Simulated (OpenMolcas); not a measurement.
# GaSiH4OF (SMILES [F][GaH][O][SiH3]), step by step, part 2 of 3

OpenMolcas 26.06.

## Step 5: The energy along one coordinate at SC-NEVPT2(2,2)/ANO-RCC-VDZP (DKH2, RICD fitting, pt2 variant SC-NEVPT2) (run 4)

The input, step4.input:

```
* FGaH4OSi NEVPT2
>>> COPY $CurrDir/step2.RasOrb $Project.RasOrb
>>> ForEach K in (1, 2, 3, 4, 5, 6, 7, 8, 9)
&GATEWAY
Coord=$CurrDir/point$K.xyz
Basis=ANO-RCC-VDZP
Group=NoSym
RICD
&SEWARD
&RASSCF
FileOrb=$Project.RasOrb
Spin=1
Nactel=2 0 0
Inactive=32
Ras2=2
OrbListing=Nothing
&CASPT2
SC-NEVPT2
Frozen=16
>>> EndDo
```

On the command line:

```console
export MOLCAS_MEM=1860
pymolcas step4.input > step4.log
```

Standard output:

```text
--- Start Module: gateway ---

                                              &GATEWAY

                       available to each process: 1.9 GB of memory, 1 thread

++    Symmetry information:
      ---------------------

                    Character Table for C1

                             E
                    a        1  x, y, xy, Rz, z, xz, Ry, yz, Rx, I
--

++    Basis set information:
      ----------------------

      Basis set label: F.ANO-RCC...3S2P1D.

      Electronic valence basis set:
      ------------------
      Associated Effective Charge   9.000000 au
      Associated Actual Charge      9.000000 au
      Nuclear Model: Point charge

      Shell  nPrim  nBasis  Cartesian Spherical Contaminant
         s      14       3        X
         p       9       2        X
         d       4       1                 X

      Basis set label: GA.ANO-RCC...5S4P2D.

      Electronic valence basis set:
      ------------------
      Associated Effective Charge  31.000000 au
      Associated Actual Charge     31.000000 au
      Nuclear Model: Point charge

      Shell  nPrim  nBasis  Cartesian Spherical Contaminant
         s      20       5        X
         p      17       4        X
         d      11       2                 X

      Basis set label: O.ANO-RCC...3S2P1D.

      Electronic valence basis set:
      ------------------
      Associated Effective Charge   8.000000 au
      Associated Actual Charge      8.000000 au
      Nuclear Model: Point charge

      Shell  nPrim  nBasis  Cartesian Spherical Contaminant
         s      14       3        X
         p       9       2        X
         d       4       1                 X

      Basis set label: SI.ANO-RCC...4S3P1D.

      Electronic valence basis set:
      ------------------
      Associated Effective Charge  14.000000 au
      Associated Actual Charge     14.000000 au
      Nuclear Model: Point charge

      Shell  nPrim  nBasis  Cartesian Spherical Contaminant
         s      17       4        X
         p      12       3        X
         d       5       1                 X

      Basis set label: H.ANO-RCC...2S1P.

      Electronic valence basis set:
      ------------------
      Associated Effective Charge   1.000000 au
      Associated Actual Charge      1.000000 au
      Nuclear Model: Point charge

      Shell  nPrim  nBasis  Cartesian Spherical Contaminant
         s       8       2        X
         p       4       1        X
--

++    Molecular structure info:
      -------------------------

                    ************************************************
                    **** Cartesian Coordinates / bohr, angstrom ****
                    ************************************************

     Center  Label                x              y              z                     x              y              z
        1      F1               1.840525       2.925982       3.367815              0.973964       1.548363       1.782171
        2      GA2              2.722649       2.450149       0.214429              1.440764       1.296563       0.113471
        3      O3               0.829711       0.191170      -1.337981              0.439064       0.101163      -0.708029
[... 4 lines of this table left out ...]
        8      H8              -3.818071      -0.127437       0.084605             -2.020436      -0.067437       0.044771

                    ***************************************
                    *    InterNuclear Distances / bohr    *
                    ***************************************

               1 F1            2 GA2           3 O3            4 SI4           5 H5            6 H6
    1 F1       0.000000
    2 GA2      3.308837        0.000000
    3 O3       5.535834        3.331093        0.000000
    4 SI4      7.000615        6.006258        3.097448        0.000000
    5 H5       5.188656        2.613492        5.286129        8.288064        0.000000
    6 H6       9.658546        8.092819        4.780182        2.806420        9.968645        0.000000
    7 H7       7.223278        7.034522        4.871039        2.810905        9.421310        4.575189
    8 H8       7.219595        7.031488        4.871051        2.810949        9.418186        4.575000

               7 H7            8 H8
    7 H7       0.000000
    8 H8       4.568364        0.000000

                    *******************************************
                    *    InterNuclear Distances / angstrom    *
                    *******************************************

               1 F1            2 GA2           3 O3            4 SI4           5 H5            6 H6
    1 F1       0.000000
    2 GA2      1.750961        0.000000
    3 O3       2.929437        1.762738        0.000000
    4 SI4      3.704566        3.178375        1.639099        0.000000
    5 H5       2.745718        1.383000        2.797299        4.385854        0.000000
    6 H6       5.111082        4.282535        2.529563        1.485094        5.275180        0.000000
    7 H7       3.822394        3.722509        2.577643        1.487467        4.985543        2.421086
    8 H8       3.820445        3.720903        2.577649        1.487490        4.983890        2.420986

               7 H7            8 H8
    7 H7       0.000000
    8 H8       2.417474        0.000000

[... 142 lines left out ...]
                                         RASSCF iterations: Energy and convergence statistics
[... 23 lines left out ...]
      conf/sym  11     Coeff  Weight
[... 24 lines left out ...]
      Final state energy(ies):
[... 102 lines left out ...]
      Spin density orbitals for root   1 are written to the SPDORB.1 file
[... 93 lines left out ...]
      Reference energy:       -2408.6366887763
[... 16 lines left out ...]
      Total energy:           -2409.3895118821
[... 312 lines left out ...]
      Convergence after  9 iterations
[... 16 lines left out ...]
      Natural orbitals and occupation numbers for root  1
[... 23 lines left out ...]
::    RASSCF root number  1 Total energy:  -2408.64631748
[... 111 lines left out ...]
 ###    WARNING: User changed nr of frozen orbitals.                         ###
[... 84 lines left out ...]
      Total energy:           -2409.3970375917
[... 15 lines left out ...]
      Reference weight:           0.83646
[... 318 lines left out ...]
      Note: transformation to natural orbitals
[... 12 lines left out ...]
      *                                                    Final results                                                     *
[... 20 lines left out ...]
      Von Neumann Entropy (Root   1) =  0.13207
[... 157 lines left out ...]
      Imaginary shift                            0.00
[... 40 lines left out ...]
      Reference weight:           0.83626
[... 27 lines left out ...]
::    SC-NEVPT2 Root  1     Total energy:  -2409.39056516
[... 307 lines left out ...]
      printout of CI-coefficients larger than  0.05 for root  1
[... 12 lines left out ...]
++    Final optimization conditions:
[... 46 lines left out ...]
      Dipole Moment (debye):
[... 145 lines left out ...]
 Compute H0 matrices for state    1
[... 29 lines left out ...]
  FINAL SC-NEVPT2 RESULT:
[... 237 lines left out ...]
      Nuclear repulsion energy =  346.45324953
[... 91 lines left out ...]
      energy=   -2408.591354
[... 15 lines left out ...]
      RASSCF energy for state  1                  -2408.59135356
[... 111 lines left out ...]
      Natural orbitals for root   1 are written to the RASORB.1 file
[... 92 lines left out ...]
  FINAL PC-NEVPT2 RESULT:
[... 15 lines left out ...]
      Reference energy:       -2408.5913535642
[... 304 lines left out ...]
                                         RASSCF iterations: Energy and convergence statistics
[... 23 lines left out ...]
      conf/sym  11     Coeff  Weight
[... 24 lines left out ...]
      Final state energy(ies):
[... 102 lines left out ...]
      Spin density orbitals for root   1 are written to the SPDORB.1 file
[... 93 lines left out ...]
      Reference energy:       -2408.5598522829
[... 16 lines left out ...]
      Total energy:           -2409.3048256180
[... 312 lines left out ...]
      Convergence after  9 iterations
[... 16 lines left out ...]
      Natural orbitals and occupation numbers for root  1
[... 23 lines left out ...]
::    RASSCF root number  1 Total energy:  -2408.53820104
[... 112 lines left out ...]
 ###    WARNING: User changed nr of frozen orbitals.                         ###
[... 84 lines left out ...]
      Total energy:           -2409.2825716838
[... 15 lines left out ...]
      Reference weight:           0.83479
[... 318 lines left out ...]
      Note: transformation to natural orbitals
[... 12 lines left out ...]
      *                                                    Final results                                                     *
[... 20 lines left out ...]
      Von Neumann Entropy (Root   1) =  0.94809
[... 157 lines left out ...]
      Imaginary shift                            0.00
[... 40 lines left out ...]
      Reference weight:           0.83476
[... 27 lines left out ...]
::    SC-NEVPT2 Root  1     Total energy:  -2409.27203756
[... 307 lines left out ...]
      printout of CI-coefficients larger than  0.05 for root  1
[... 12 lines left out ...]
++    Final optimization conditions:
[... 46 lines left out ...]
      Dipole Moment (debye):
[... 26 lines left out ...]
      Total       -0.5917   1.0537  -0.8910   0.8934   0.0011  -0.1477  -0.1589  -0.1589
--

      Natural Bond Order analysis for root number:  1

++    Natural Bond Order analysis
      ---------------------------
      Based on LoProp computed density
      -------------------------------------------------------------------------------------
      Atom A       Atom B       Bond Order
        SI4          H8             0.776
      -------------------------------------------------------------------------------------
      NBO located      1.552 electrons involved in    1 bonds.
      NBO located      1.000 non-bonded electrons on atom F1
      NBO located      1.004 non-bonded electrons on atom F1
      NBO located      1.010 non-bonded electrons on atom F1
      NBO located      1.010 non-bonded electrons on atom GA2
      NBO located      0.992 non-bonded electrons on atom GA2
      NBO located      0.997 non-bonded electrons on atom GA2
      NBO located      0.997 non-bonded electrons on atom GA2
      NBO located      0.997 non-bonded electrons on atom GA2
      NBO located      0.998 non-bonded electrons on atom GA2
      NBO located      0.998 non-bonded electrons on atom GA2
      NBO located      0.998 non-bonded electrons on atom GA2
      NBO located      0.999 non-bonded electrons on atom GA2
      NBO located      1.000 non-bonded electrons on atom GA2
      NBO located      1.000 non-bonded electrons on atom GA2
      NBO located      1.000 non-bonded electrons on atom GA2
      NBO located      1.000 non-bonded electrons on atom GA2
      NBO located      1.000 non-bonded electrons on atom GA2
      NBO located      1.000 non-bonded electrons on atom O3
      NBO located      0.912 non-bonded electrons on atom O3
      NBO located      0.960 non-bonded electrons on atom SI4
      NBO located      0.998 non-bonded electrons on atom SI4
      NBO located      1.000 non-bonded electrons on atom SI4
      NBO located      1.000 non-bonded electrons on atom SI4
      NBO located      1.000 non-bonded electrons on atom SI4
      The remaining    9.165 electrons are to be considered as diffuse
--

--

      Average orbitals are written to the RASORB file
      Natural orbitals for root   1 are written to the RASORB.1 file
      Spin density orbitals for root   1 are written to the SPDORB.1 file

--- Stop Module: rasscf /rc=_RC_ALL_IS_WELL_ ---
--- Module rasscf spent 4 seconds ---

--- Start Module: caspt2 ---

                                              &CASPT2

                       available to each process: 1.9 GB of memory, 1 thread

 ###############################################################################
 ###    WARNING: User changed nr of frozen orbitals.                         ###
 ###############################################################################

++    Wave function specifications:
      -----------------------------

      Number of closed shell electrons          32
      Number of electrons in active shells       2
      Max number of holes in RAS1 space          0
      Max number of electrons in RAS3 space      0
      Number of inactive orbitals               16
      Number of active orbitals                  2
      Number of secondary orbitals              59
      Spin quantum number                      0.0
      State symmetry                             1
      Number of CSFs                             3
      Number of CASSCF root(s) available         1
      NEVPT2 state passed to geometry opt.       1
      A file JOBMIX will be created
      This is a CASSCF or RASSCF reference function
--

++    Orbital specifications:
      -----------------------

      Symmetry species                           1
                                                 a
      Frozen orbitals                           16
      Inactive orbitals                         16
      Active orbitals                            2
      Secondary orbitals                        59
      Deleted orbitals                           0
      Number of basis functions                 93
--

++    NEVPT2 specifications:
      ----------------------

      Type of calculation                        SS-NEVPT2
      Internal contraction for energies          partially and strongly contracted
                                                 (PC-NEVPT2 and SC-NEVPT2)
      Denominator threshold for SC-NEVPT2        1.00E-09
      Fock operator                              state-specific
      0th-order Hamiltonian                      DYALL
      IPEA shift                                 0.00
      Real shift                                 0.00
      Imaginary shift                            0.00
      The input orbitals will be transformed to quasi-canonical
--

--------------------------------------------------------------------------------
 Estimated memory requirements:
  POLY3 :                   250070
  RHS:                      755156
  SIGMA :                   731440
  PRPCTL:                        0
 Available workspace:    232485612

++ NEVPT2 computation for group   1

********************************************************************************
 Multi-State initialization phase begins for group   1
--------------------------------------------------------------------------------
********************************************************************************
 Compute H0 matrices for state    1
--------------------------------------------------------------------------------
--------------------------------------------------------------------------------
 H0 matrices have been computed.

********************************************************************************
  NEVPT2 EQUATION SOLUTION
--------------------------------------------------------------------------------

  Total nr of NEVPT2 parameters:
   Before reduction:      603341
   After  reduction:      593472

 Variance of |WF0>:       3.6486955155
-----------------------------------------------------------------------------------------------------------------------------

  FINAL PC-NEVPT2 RESULT:

      Reference energy:       -2408.5255449344
      E2 (Non-variational):      -0.7436788197
      E2 (Variational):          -0.7436788197
      Total energy:           -2409.2692237541
      Residual norm:              0.0000000000
      Reference weight:           0.83478

      Contributions to the PC-NEVPT2 correlation energy
      Active & Virtual Only:         -0.0000280404
      One Inactive Excited:          -0.0196782509
      Two Inactive Excited:          -0.7239725283

  FINAL SC-NEVPT2 RESULT:

      Reference energy:       -2408.5255449344
      E2 (Non-variational):      -0.7436770814
      E2 (Variational):          -0.7436770814
      Total energy:           -2409.2692220158
      Residual norm:              0.0000000000
      Reference weight:           0.83479

      Contributions to the SC-NEVPT2 correlation energy
      Active & Virtual only:         -0.0000280601
      One Inactive Excited:          -0.0196765174
      Two Inactive Excited:          -0.7239725039

   (Skip denominator check etc. with SC-NEVPT2 wavefunction)

   (Skipping property calculation,
    use PROP keyword to activate)
--

  Total SC-NEVPT2 energies:
::    SC-NEVPT2 Root  1     Total energy:  -2409.26922202

  A NEW JOBIPH FILE NAMED 'JOBMIX' IS PREPARED.
********************************************************************************
--- Stop Module: caspt2 /rc=_RC_ALL_IS_WELL_ ---
--- Module caspt2 spent 1 second ---

>>> END FOREACH

.##################.
.# Happy landing! #.
.##################.

    Timing: Wall=151.01 User=138.49 System=10.85
```

It took 2.5 min on 1 thread of Intel Xeon Platinum 8259CL at 2.50GHz (Skylake/Cascade Lake), shared host; peak memory 0.24 GiB.

The scan, from its lowest point:

| H5–Ga2 (Å) | energy (kJ/mol) |
| --- | --- |
| 1.383 | 19.7 |
| 1.537 | 0.0 |
| 1.690 | 16.9 |
| 1.921 | 72.4 |
| 2.228 | 156.8 |
| 2.612 | 242.1 |
| 3.073 | 300.5 |
| 3.688 | 328.1 |
| 4.610 | 335.5 |

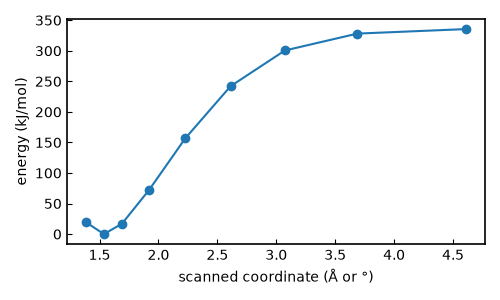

Energy along the scan.

(Continued in part 3 of 3.)
